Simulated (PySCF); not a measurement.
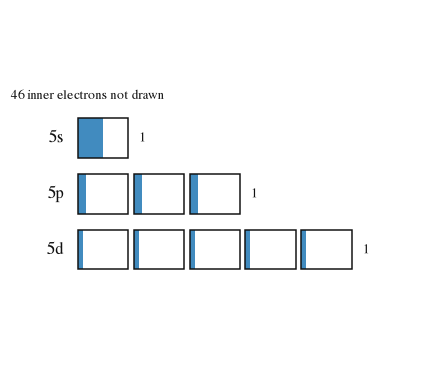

Fig. 1: The outer shells of the nominal configuration: a box for each of the 2l + 1 orbitals, shaded by the share of the shell that is filled, with the electron count at the right.

# In: atomic calculation

In, configuration 1s2 2s2 2p6 3s2 3p6 3d10 4s2 4p6 4d10 5s1 5p1 5d1, multiplicity 4. Computed at this level: unrestricted MN15, def2-TZVPPD with ECP28, scalar-relativistic core potential (PySCF).

## The input
```python
from pyscf import gto, scf, dft, mp, cc
mol = gto.M(atom="In 0 0 0", charge=0, spin=3, symmetry="D2h",
            basis="def2-TZVPPD",
            ecp="def2-TZVPPD")
mf = dft.UKS(mol, xc="MN15")
mf.irrep_nelec = {'Ag': (4, 3), 'B1g': (1, 1), 'B2g': (2, 1), 'B3g': (1, 1), 'B1u': (1, 1), 'B2u': (2, 1), 'B3u': (1, 1)}
mf.kernel()
```

The script is an equivalent of what the driver set up; the driver started from orbitals of its own, so the log can be shorter than this script's would be, and it computed the properties (radii, ⟨L²⟩, response) afterwards. It held the occupations shell by shell, which the script's counts by irreducible representation don't always enforce.

## Log (extracts)
```
damping factor = 0
level_shift factor = 0
DIIS = <class 'pyscf.scf.diis.CDIIS'>
diis_start_cycle = 1
diis_space = 10
diis_damp = 0
SCF conv_tol = 1e-09
SCF conv_tol_grad = None
number electrons alpha = 12  beta = 9
XC functionals = MN15
    H. S. Yu, X. He, S. L. Li, and D. G. Truhlar.,  Chem. Sci. 7, 5032-5051 (2016)
    H. S. Yu, X. He, S. L. Li, and D. G. Truhlar.,  Chem. Sci. 7, 5032-5051 (2016)
cycle= 1 E= -189.331788746097  delta_E= -0.013  |g|= 0.146  |ddm|= 0.588
cycle= 2 E= -189.336028715165  delta_E= -0.00424  |g|= 0.105  |ddm|= 0.465
cycle= 3 E= -189.338891383115  delta_E= -0.00286  |g|= 0.00333  |ddm|= 0.155
cycle= 4 E= -189.338902423182  delta_E= -1.1e-05  |g|= 0.000673  |ddm|= 0.0182
cycle= 5 E= -189.338903430995  delta_E= -1.01e-06  |g|= 0.000187  |ddm|= 0.00593
cycle= 6 E= -189.338903517877  delta_E= -8.69e-08  |g|= 5.11e-05  |ddm|= 0.00179
cycle= 7 E= -189.338903525622  delta_E= -7.75e-09  |g|= 3.46e-06  |ddm|= 0.000413
cycle= 8 E= -189.338903525633  delta_E= -1.08e-11  |g|= 1.67e-07  |ddm|= 1.55e-05
converged SCF energy = -189.338903525633  <S^2> = 3.7509082  2S+1 = 4.0004541
```

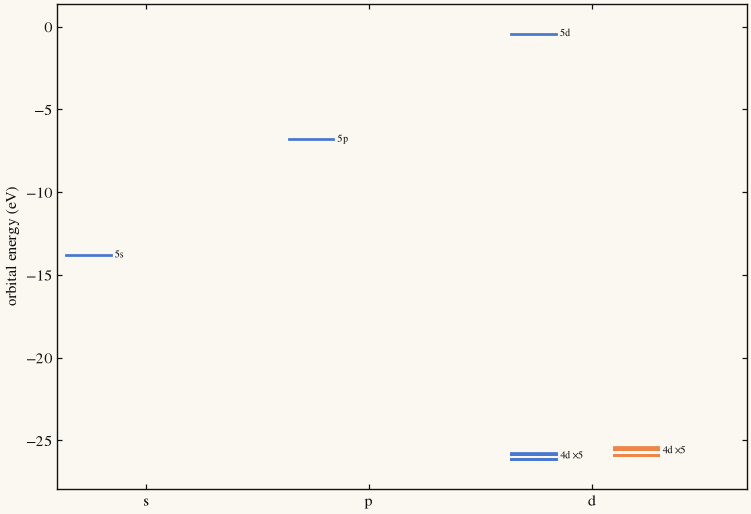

Fig. 2: Orbital energies of the mean field, from the top down to −26.1 eV, by angular momentum, α spin at the left of each column and β at the right; ×n counts the orbitals under one label. Empty levels that the record names by l alone aren't drawn. The highest filled orbital is 5d α at −0.426 eV, the lowest empty one s β at −8.33 eV.

## Results in brief

```tsv
quantity	value
outcome	converged
total energy (valence electrons, under a core potential)	−189.338904 hartree
⟨S²⟩	3.751
⟨L²⟩	8.01
SCF iterations	8
hardware	1 CPU thread, shared host
CPU time	2.2 s (integrals apart)
```

## Remarks

The driver held the occupations shell by shell, and empty p levels lie below the filled 5d. This is not the ground configuration of the species. ⟨L²⟩ departs from that of the intended term, so the determinant mixes terms.
